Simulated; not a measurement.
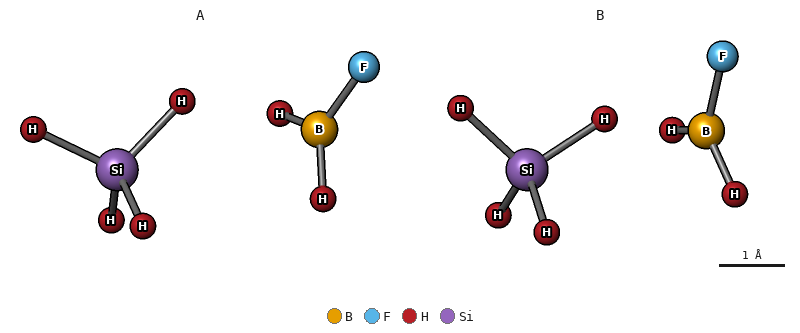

Two geometries of BSiH$_{6}$F, drawn at one scale. One is the start of a relaxation, the other its converged end. The picture is a ball-and-stick view, seen at a tilt.

The calculation used an electronic-structure code, RKS B3LYP-D4/def2-TZVP. Set-up: no spin polarisation; force threshold 0.03 eV/Å; at most 50 steps.

Which one is relaxed?

Answer. Structure A is the relaxed one. The run was meant to prepare an end point of a later path (reaction) calculation, from a guessed geometry; whether the relaxed structure still is that end point isn't judged here. The atom that moves furthest after the best rigid fit is the F atom (0.69 Å). Largest moves by element: F 0.69 Å, H 0.54 Å, B 0.26 Å, Si 0.19 Å. Some distances before and after: H–Si 1.472 → 1.484 Å. Among the angles between lasting bonds that change: H–Si–H 106.4° → 108.8°. Over 16 accepted moves (18 points after the start) the energy falls by 14.2 kJ/mol. The largest force component goes from 0.61 to 0.013 eV/Å. The line search rejected the trial steps at points 2, 13 of the run, counted from 0. The forces were under the threshold at step 8 (counted from 0), but the run went on from there.

Run time: the B3LYP-D4/def2-TZVP relaxation behind this (9 atoms in its input) needed 22 s on 4 threads of Arm Neoverse V1, with a peak memory of 0.22 GiB. The command was `dft run input.yaml --threads 4 --pin off --max-ram 5120MiB --backend cpu --events-out ev --progress --plain --runs-dir out`. The host was shared, so the time is rough. The program was a development build.
